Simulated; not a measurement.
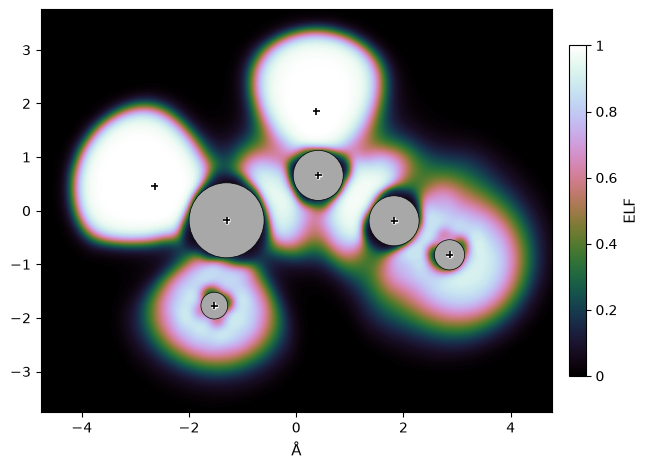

The electron localisation function on a plane through atoms (crosses mark nuclei in the plane; grey discs cover the cores).

Level of theory: isolated molecule in a Gaussian basis; Kohn-Sham density functional theory, functional PBE0.

Candidates:
A. B2FH2OSi (doublet)
B. BFH3Si2 (doublet)
C. CH2FIn2 (doublet)

Which system is this?

Candidate A: B2FH2OSi on the molecular plane, which holds B, F, O, Si and H. B–O (1.21 Å): the ELF peaks at about 0.85 between the atoms, as expected for a polar covalent bond. Si–F (1.61 Å): the ELF peaks at about 0.85 in the valence shell of F, 0.6 Å from its nucleus, and is about 0.55 at the midpoint.

Time and hardware: 3 timed runs behind this (inputs of 6 to 7 atoms) took 15 to 29 s of wall time each, on 1 to 2 threads of Arm Neoverse N1 or Arm Neoverse V2. The hosts were shared, and the program was a development build.
